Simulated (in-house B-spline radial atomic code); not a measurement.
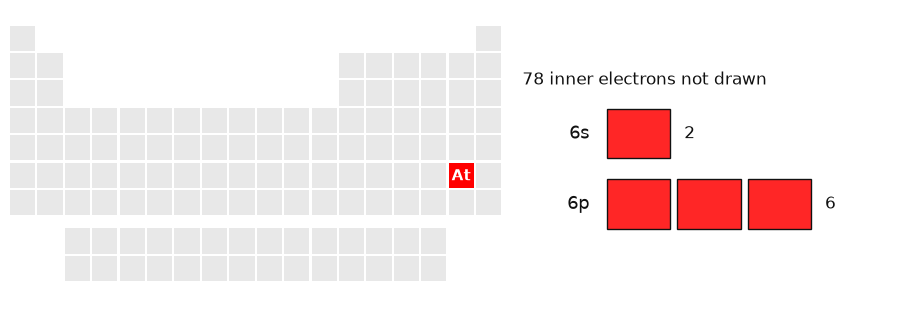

*Left, the place of astatine in the periodic table; right, the outer shells of the closed core: a box for each of the 2l + 1 orbitals, shaded by the share of the shell that is filled, with the electron count at the right.*

**Many-body perturbation calculation for At⁻**

System: At⁻, core [Xe] 4f14 5d10 6s2 6p6.
Method: relativistic RPA (time-dependent Dirac-Hartree-Fock) and second-order many-body perturbation theory, no-pair Dirac-Coulomb, closed shell, B-spline basis (in-house B-spline radial atomic code).

The input:
```
basis_form = 2
Z = 85
core_configuration = [Xe] 4f14 5d10 6s2 6p6
rms_radius = 5.539118752509976
mass_number = 210
speed_of_light = 13703.5999084
```

Hardware: 1 CPU thread, shared host.

Launched within a batch (the task file carries these settings):
```bash
python <driver script> task.json out
```

The program writes its results to a structured record and prints no log; tables and figures of this report are taken from that record.

What the run reported:

- outcome: ended with an error

Diagnosis:

The run ended with an error; the driver noted: error: ZeroDivisionError('float division by zero').
